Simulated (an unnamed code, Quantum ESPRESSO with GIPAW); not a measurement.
# ²⁹Si NMR of amorphous Si₁₃Ge₄O₃₄, atom by atom

Amorphous germanium-doped silica of composition Si₁₃Ge₄O₃₄, as a cell of 51 atoms that classical molecular dynamics quenched from the melt and PBE relaxed. Each point is one Si atom, with its shielding from a GIPAW calculation (PBE, Quantum ESPRESSO), turned into a shift against tetramethylsilane by a line through measured crystals, and the mean angle at its bridging oxygens. All of them sit in tetrahedra with four bridging oxygens.

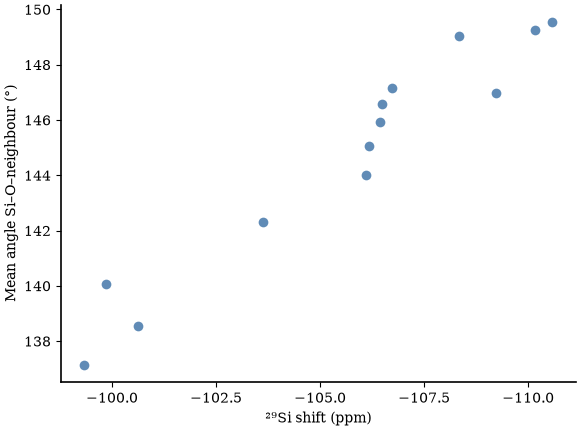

The shift falls as the angle opens, by 0.89 ppm a degree (correlation −0.97). The cell is small and was quenched fast, so the spread of its values is only roughly that of a real glass.

Wall times in the study that this comes from, which may hold more runs than are used here (PBE, Si13Ge4O34, 51 atoms), on shared hosts:

| program | run | k-mesh | cutoff | hardware | wall time |
| --- | --- | --- | --- | --- | --- |
| unnamed code | cell relaxation | 1×1×1 | 420 eV | 4 threads of Arm Neoverse V2 | 38 s |
| unnamed code | SCF and fields at the nuclei | 2×2×2 | 420 eV | 4 threads of Arm Neoverse V2 | 41 s |

Each time is that of one step. Some steps read the files of earlier runs, which need not all be listed here.

[This study's Quantum ESPRESSO runs used a patched development version (8.0dev).]
